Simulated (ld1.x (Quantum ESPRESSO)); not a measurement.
# Te: pseudopotential generation

Tellurium (Te, Z = 52), core [Kr], reference valence 4d10 5s2 5p4, valence charge 16. Level asked for: PAW potential, LDA (PZ), scalar-relativistic, made with ld1.x (Quantum ESPRESSO) 7.5.

Input file:
```
 &input
   title='Te', zed=52., rel=1, dft='PZ', iswitch=3,
   config='[Kr] 4d10 5s2 5p4',
   nld=3, rlderiv=1.95, eminld=-5.0, emaxld=5.0, deld=0.02
 /
 &inputp
   pseudotype=3, lpaw=.true., tm=.true., lloc=-1, rcloc=1.20,
   nlcc=.false.,
   which_augfun='GAUSS', rmatch_augfun=0.65,
   file_pseudopw='Te.UPF', file_wfcaegen='ae.wfc', file_wfcncgen='nc.wfc', file_beta='beta', file_chi='chi', file_wfcusgen='us.wfc'
 /
6
5S  1  0   2.00   0.00  1.65  1.80  0.0
5S  1  0   0.00  -0.70  1.65  1.80  0.0
5P  2  1   4.00   0.00  1.45  1.75  0.0
5P  2  1   0.00   1.15  1.45  1.75  0.0
4D  3  2  10.00   0.00  0.90  1.05  0.0
4D  3  2   0.00  -0.05  0.90  1.05  0.0
 &test
   configts(1)='4d10 5s2 5p4'
 /
```

Hardware: 1 CPU thread, shared host.

Command:
```bash
ld1.x < Te.in > Te.out
```

Output:
```
     Program LD1 v.7.5
     --------------------------- All-electron run ----------------------------

     Te
     scalar relativistic calculation

     atomic number is 52.00
     dft =PZ   lsd =0 sic =0 latt =0  beta=0.20 tr2=1.0E-14
     Exchange-correlation= PZ
                           (   1   1   0   0   0   0   0)
     mesh =1245 r(mesh) =  99.36066 a.u. xmin = -7.00 dx = 0.01250
     1 Ry =  13.60569312 eV, c = 137.03599908

     n l     nl                  e(Ry)          e(Ha)          e(eV)
     1 0     1S 1( 2.00)     -2322.0765     -1161.0383    -31593.4607
     2 0     2S 1( 2.00)      -356.1619      -178.0809     -4845.8289
     2 1     2P 1( 6.00)      -319.9077      -159.9539     -4352.5660
     3 0     3S 1( 2.00)       -70.8399       -35.4200      -963.8264
     3 1     3P 1( 6.00)       -59.0541       -29.5271      -803.4722
     4 0     4S 1( 2.00)       -12.0532        -6.0266      -163.9921
     4 1     4P 1( 6.00)        -8.3930        -4.1965      -114.1930
     3 2     3D 1(10.00)       -41.1817       -20.5908      -560.3049
     4 2     4D 1(10.00)        -3.0646        -1.5323       -41.6958
     5 0     5S 1( 2.00)        -1.1290        -0.5645       -15.3605
     5 1     5P 1( 4.00)        -0.4496        -0.2248        -6.1171

     final scf error:  9.5E-15 reached in  36 iterations

     Etot =  -13577.696953 Ry,   -6788.848477 Ha, -184733.978065 eV

     Ekin =   14222.673736 Ry,    7111.336868 Ha,  193509.334242 eV
     Encl =  -32856.317009 Ry,  -16428.158505 Ha, -447032.966382 eV
     Eh   =    5395.624922 Ry,    2697.812461 Ha,   73411.216895 eV
     Exc  =    -339.678602 Ry,    -169.839301 Ha,   -4621.562821 eV

     normalization and overlap integrals

     s(1S/1S) =  1.000000  <r> =   0.0278  <r2> =    0.0010  r(max) =   0.0181
     s(2S/2S) =  1.000000  <r> =   0.1200  <r2> =    0.0170  r(max) =   0.1014
     s(2P/2P) =  1.000000  <r> =   0.1048  <r2> =    0.0134  r(max) =   0.0810
     s(3S/3S) =  1.000000  <r> =   0.3226  <r2> =    0.1190  r(max) =   0.2934
     s(3P/3P) =  1.000000  <r> =   0.3206  <r2> =    0.1192  r(max) =   0.2861
     s(4S/4S) =  1.000000  <r> =   0.7646  <r2> =    0.6613  r(max) =   0.7038
     s(4P/4P) =  1.000000  <r> =   0.8213  <r2> =    0.7699  r(max) =   0.7399
     s(3D/3D) =  1.000000  <r> =   0.2970  <r2> =    0.1045  r(max) =   0.2372
     s(4D/4D) =  1.000000  <r> =   0.9732  <r2> =    1.1147  r(max) =   0.8076
     s(5S/5S) =  1.000000  <r> =   2.0763  <r2> =    4.9022  r(max) =   1.7749
     s(5P/5P) =  1.000000  <r> =   2.6629  <r2> =    8.2318  r(max) =   2.1679

     ------------------------ End of All-electron run ------------------------

     --------------------- Generating PAW atomic setup --------------------

      Generating local potential from pseudized AE potential:
      Matching radius rcloc =   1.2000

      Local pseudo, rcloc= 1.190 Estimated cut-off energy=    17.60 Ry

      Computing core charge for PAW:

       r > 0.58 : true rho core
       r < 0.58 : rho core = a sin(br)/r    a=  32.90  b=   3.73

      Integrated core pseudo-charge :  11.95
      Wfc-us  5S rcutus= 1.820  Estimated cut-off energy=    13.53 Ry
      Wfc-us  5S rcutus= 1.820  Estimated cut-off energy=    14.13 Ry
      Wfc-us  5P rcutus= 1.731  Estimated cut-off energy=    23.55 Ry
      Wfc-us  5P rcutus= 1.731  Estimated cut-off energy=    25.45 Ry
      Wfc-us  4D rcutus= 1.050  Estimated cut-off energy=   104.34 Ry
      Wfc-us  4D rcutus= 1.050  Estimated cut-off energy=   115.51 Ry

     Required augmentation: GAUSS   radius:    0.650000
     Message from routine us2paw:
     GAUSS augmentation functions are ususally harder than BESSEL; use BESSEL instead unless you have discontinuity in local potential

 %%%%%%%%%%%%%%%%%%%%%%%%%%%%%%%%%%%%%%%%%%%%%%%%%%%%%%%%%%%%%%%%%%%%%%%%%%%%%%
     Error in routine new_paw_hamiltonian (1):
     negative rho
 %%%%%%%%%%%%%%%%%%%%%%%%%%%%%%%%%%%%%%%%%%%%%%%%%%%%%%%%%%%%%%%%%%%%%%%%%%%%%%

     stopping ...
```

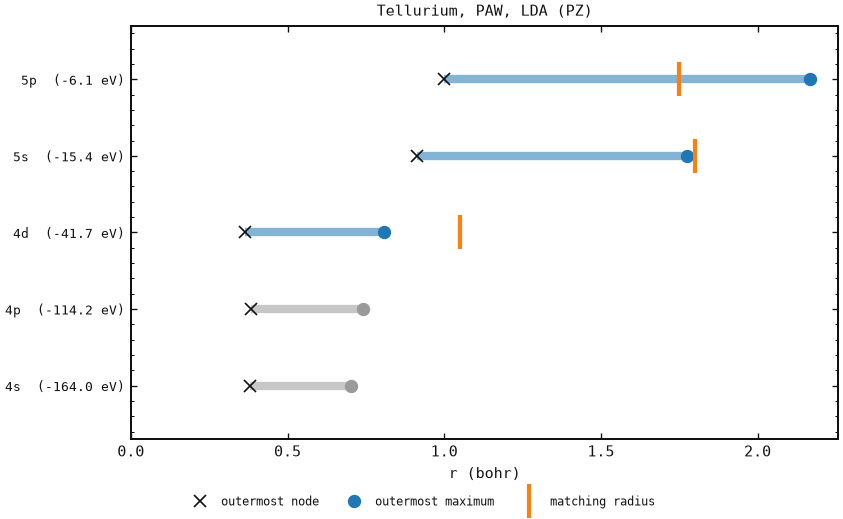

Figure 1. Outer shells of the all-electron reference atom: each bar runs from the outermost node (or the nucleus) to the outermost maximum of u(r); the tick is the radius chosen for the pseudo-wave. Shells without a tick have no pseudo-wave of their own. Levels, nodes and maxima are from ld1.x, scalar-relativistic.

- Radii against the shells: 4d: 1.05 bohr, outside the maximum; 5s: 1.80 bohr, outside the maximum; 5p: 1.75 bohr, between node and maximum.

What the run reported:

| quantity | value |
| --- | --- |
| outcome | ended with an error |

What went wrong:

The generator stopped with the message “new_paw_hamiltonian: negative rho”. In words: the spherical valence density built from the smooth waves and the augmentation charge turned negative at some radius.

The run behind this lasted 0.14 s of wall time on one thread (processor not recorded).
